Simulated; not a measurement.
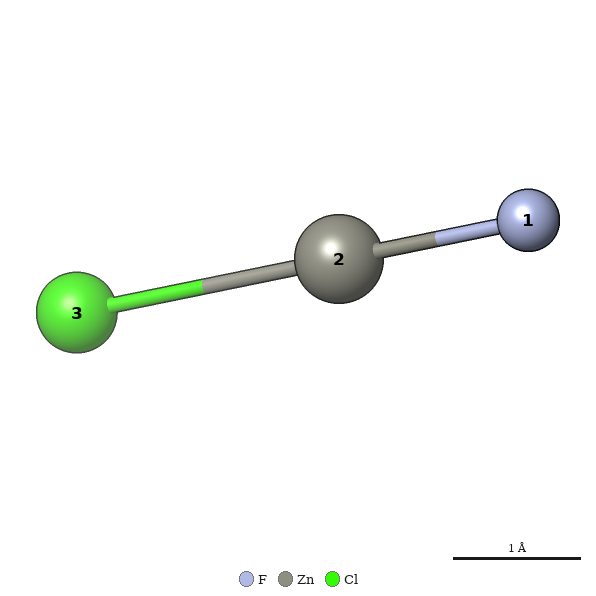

Simulated data, not a measurement (program: the program).

Orthographic view. Depth is shown by fading: the farther an atom, the more it takes the colour of the background. Geometry: relaxed with PBE0-D4/def2-TZVP with one coordinate held away from its value at the minimum.

Give the geometry as a Z-matrix, atoms in numerical order, with these reference atoms: 2 to 1; 3 to 2, 1.

```
F  
Zn   1   1.740
Cl   2   2.410   1   180.0
```

The run behind this (3 atoms in its input) took 5.5 s of wall time on 2 threads (processor not recorded). The program was a development build.
